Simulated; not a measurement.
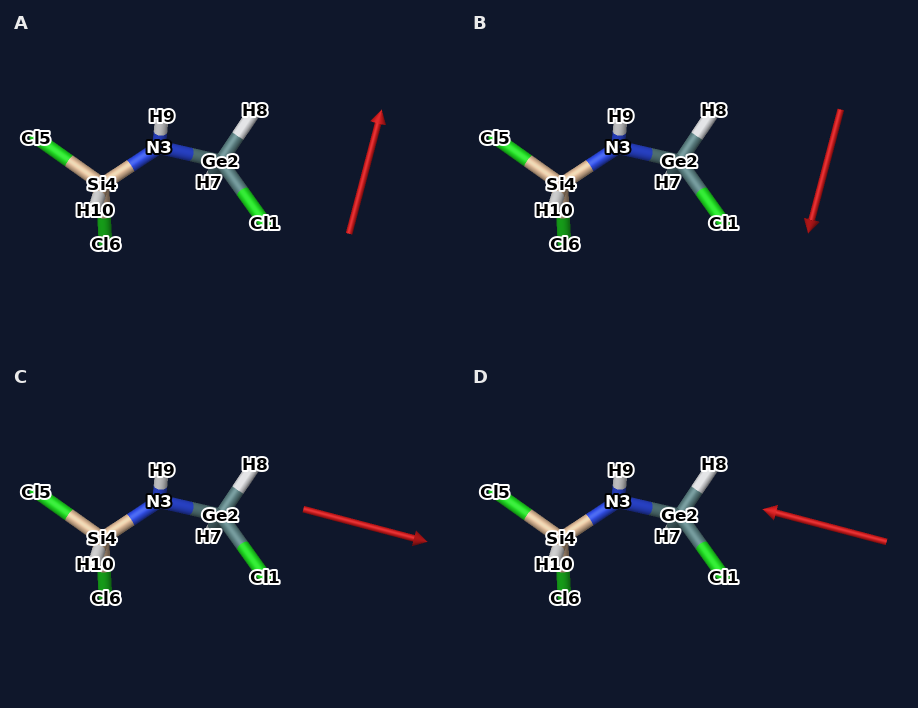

The same molecule four times, each with an arrow. Computed geometry: PBE0-D4/def2-TZVP optimisation. No frequency run is at hand to confirm it as a minimum. Level of theory: RKS r2SCAN-D4/def2-TZVPP.

Which arrow points along the dipole moment, from the negative to the positive end?

Answer. A. The dipole moment is 2.13 D; it points from the side of Cl6 to the side of H8 (the outermost atoms at the two ends).

Timing: the r2SCAN-D4/def2-TZVPP single point behind this (10 atoms in its input) took 2.4 s (wall time) on one NVIDIA H100 GPU, with 2 threads of AMD EPYC 7R13. The host and GPU were shared, and the program was a development build.
